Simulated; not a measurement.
H₄C₂O: several calculations on one system

### Relaxation

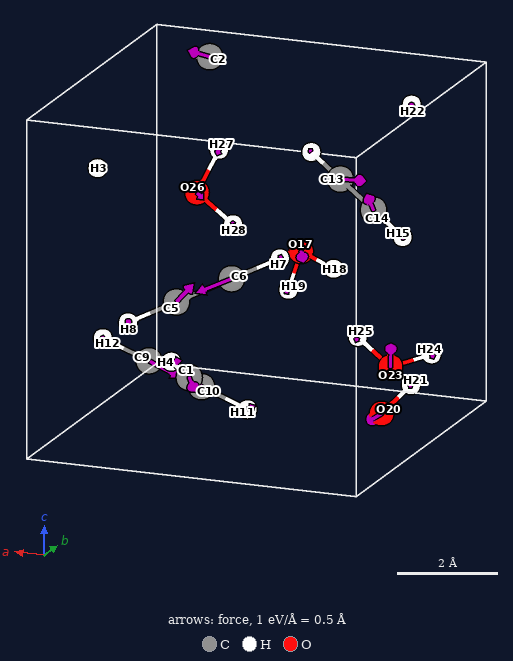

Starting geometry of an amorphous cell of composition H4C2O with the computed forces as purple arrows. The picture is a ball-and-stick view of the cell of the calculation, seen from a free direction.

The cell holds 4 C2H2 + 4 H2O. The run prepares the start of a later molecular dynamics calculation, from a guessed geometry.

Method: DFT PBE, scalar-relativistic, plane waves, PAW.

Input
```yaml
accuracy: low
crystal:
  lattice:
    - [7.113787, 0.0, 0.0]
    - [0.0, 7.113787, 0.0]
    - [0.0, 0.0, 7.113787]
  atoms:
    - { symbol: C, position: [0.8099609, 0.7681696, 1.0447772] }
    - { symbol: C, position: [0.8044173, 0.911341, 0.9515146] }
    - { symbol: H, position: [0.7995586, 1.0368243, 0.869774] }
    - { symbol: H, position: [0.8148195, 0.6426862, 1.1265178] }
    - { symbol: C, position: [0.7276507, 0.4609544, 0.3633581] }
    - { symbol: C, position: [0.5988123, 0.5587533, 0.4187003] }
    - { symbol: H, position: [0.4858913, 0.6444697, 0.4672052] }
    - { symbol: H, position: [0.8405717, 0.375238, 0.3148531] }
    - { symbol: C, position: [0.6598648, 0.0780228, 0.3053343] }
    - { symbol: C, position: [0.5292065, 0.1513089, 0.2229677] }
    - { symbol: H, position: [0.4146903, 0.2155408, 0.1507771] }
    - { symbol: H, position: [0.774381, 0.0137908, 0.3775249] }
    - { symbol: C, position: [0.3057656, 0.6529473, 0.7186834] }
    - { symbol: C, position: [0.2493432, 0.7648159, 0.6023709] }
    - { symbol: H, position: [0.1998914, 0.8628638, 0.5004281] }
    - { symbol: H, position: [0.3552174, 0.5548994, 0.8206262] }
    - { symbol: O, position: [0.2957191, 0.3256314, 0.5989365] }
    - { symbol: H, position: [0.2357963, 0.4241666, 0.526564] }
    - { symbol: H, position: [0.2915464, 0.2171894, 0.5167136] }
    - { symbol: O, position: [0.1160791, 0.4899239, 0.0943736] }
    - { symbol: H, position: [0.0220573, 0.4768212, 0.1919744] }
    - { symbol: H, position: [0.0508425, 0.5553436, -0.0056371] }
    - { symbol: O, position: [0.2158946, 0.8108815, 0.1300344] }
    - { symbol: H, position: [0.0900136, 0.8083978, 0.1818561] }
    - { symbol: H, position: [0.2923919, 0.7527938, 0.2265314] }
    - { symbol: O, position: [0.5082012, 0.0633317, 0.8225744] }
    - { symbol: H, position: [0.463449, 0.1195648, 0.9382151] }
    - { symbol: H, position: [0.3988422, 0.0633414, 0.7414677] }
basis:
  ecutwfc: 420.0
kpoints:
  mp_grid: { grid: [1, 1, 1] }
hamiltonian:
  xc: pbe
scf:
  occupations: { method: fermi_dirac, width: 0.05 }
  lower_state_search: "off"
relax:
  f_tol: 0.3
  max_steps: 15
  adjacent_minimum: "off"
output:
  write_density: true
  write_potential: true
  elf: true
  volumetric_format: npy
```

Launched with:
```bash
dft run input.yaml --threads 1 --pin off --max-ram 3072MiB --backend cpu --events-out ev --progress --plain --runs-dir out
```

Question: Is this structure relaxed? If not, where do the atoms go?

Answer: It isn't relaxed: the largest force vector, on O23, is 1.81 eV/Å. The final displacements have little in common with the starting forces (cosine between the two patterns 0.19). The largest move is that of H8, 1.51 Å along [2 0 3]. By element the largest moves are H 1.51 Å, O 1.25 Å, C 1.18 Å. The cell doesn't change. Among the contacts that change: C10–H11 1.066 → 1.089 Å, C14–H15 1.066 → 1.084 Å, O17–H18 0.969 → 0.979 Å, C13–H16 1.066 → 1.073 Å. Among the angles between lasting bonds that change: C13–C14–H15 180.0° → 176.5°, C2–C1–H4 180.0° → 177.6°, H24–O23–H25 104.0° → 101.6°. Over 14 geometry steps the energy falls by 117 meV per atom. The largest force component goes from 1.7 to 0.29 eV/Å. The forces were under the threshold at step 10 (counted from 0), but the run went on from there. Cost: 30 s on 1 thread of Arm Neoverse V2, on a shared host, peak memory 0.4 GiB.

Limits of the set-up: the program's low-accuracy preset was used; the periodic images lie only 7.1 Å apart, so the values are limited by the cell's size.

### Dynamics

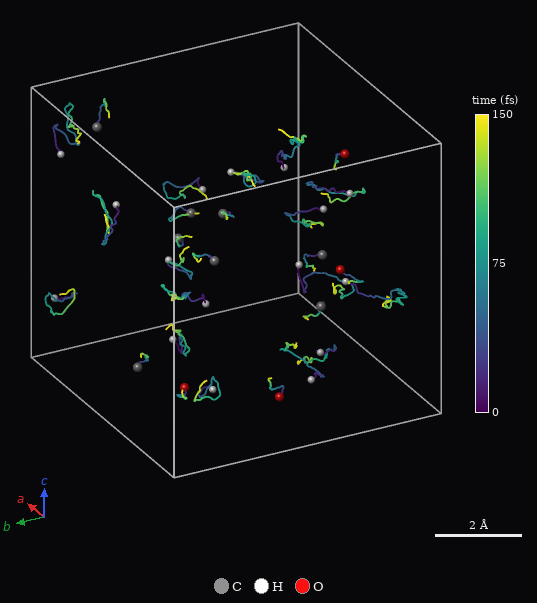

Molecular dynamics of a periodic cell with 4 C2H2 + 4 H2O at 0.813 g/cm³, 150 fs long. Lines trace each atom's path, coloured by time; spheres stand at the starting positions. Seen from a free direction in the simulation cell.

All numbers below come from DFT PBE, scalar-relativistic, plane waves, PAW. Run with plane-wave cutoff 420 eV; k-point mesh 1 × 1 × 1; Fermi-Dirac smearing 0.05 eV; low-accuracy preset; Langevin thermostat (NVT); set temperature 500 K; time step 0.5 fs; friction 0.02 per fs.

Describe the motion.

Answer. In the second half of the run the atoms are, in the root-mean-square, this far from where they began (common drift taken out): H 0.92 Å, O 0.61 Å, C 0.46 Å. The heavy atoms stay within a fraction of a molecule's size of their starting places; so short a run doesn't tell a liquid from a solid. Over the second half the temperature averages 484 K (spread ±58 K). The potential energy still changes at the end, so equilibrium isn't shown. The potential energy in the second half lies on average 43.3 meV per atom above the first frame.

Limits of the set-up: the program's low-accuracy preset was used; the periodic images lie only 7.1 Å apart, so the values are limited by the cell's size.

### Dynamics

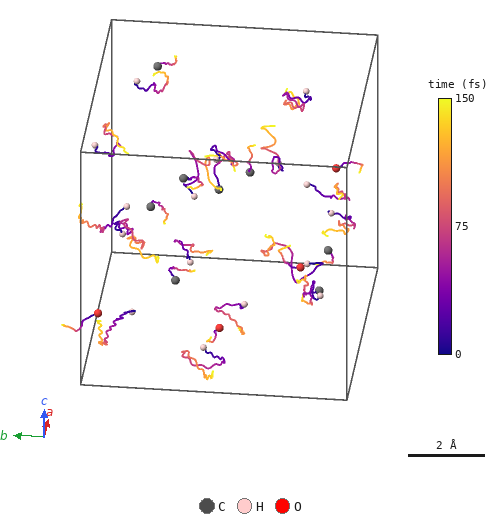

Molecular dynamics of a periodic cell with 4 C2H2 + 4 H2O at 0.813 g/cm³, 150 fs long. It starts from the last geometry of an earlier run, with fresh velocities. Lines trace each atom's path, coloured by time; spheres stand at the starting positions. Seen from a free direction in the simulation cell.

All numbers below come from DFT PBE, scalar-relativistic, plane waves, PAW. Settings: plane-wave cutoff 420 eV; k-point mesh 1 × 1 × 1; Fermi-Dirac smearing 0.05 eV; low-accuracy preset; Nosé-Hoover thermostat (NVT); set temperature 500 K; time step 0.75 fs; thermostat time 3.0 fs.

How do the atoms move?

Root-mean-square distances from the starting positions over the second half, with the common drift of all atoms taken out: H 0.85 Å, O 0.81 Å, C 0.56 Å. The heavy atoms stay within a fraction of a molecule's size of their starting places; so short a run doesn't tell a liquid from a solid. Over the second half the temperature averages 501 K (spread ±43 K). The potential energy in the second half lies on average 22.2 meV per atom above the first frame. The thermostat's time constant is so short that it disturbs the motion.

Limits of the set-up: the program's low-accuracy preset was used; the periodic images lie only 7.1 Å apart, so the values are limited by the cell's size.

Cost: 4.5 min on 1 thread of Arm Neoverse V2, with other jobs on the host, peak memory 0.39 GiB.
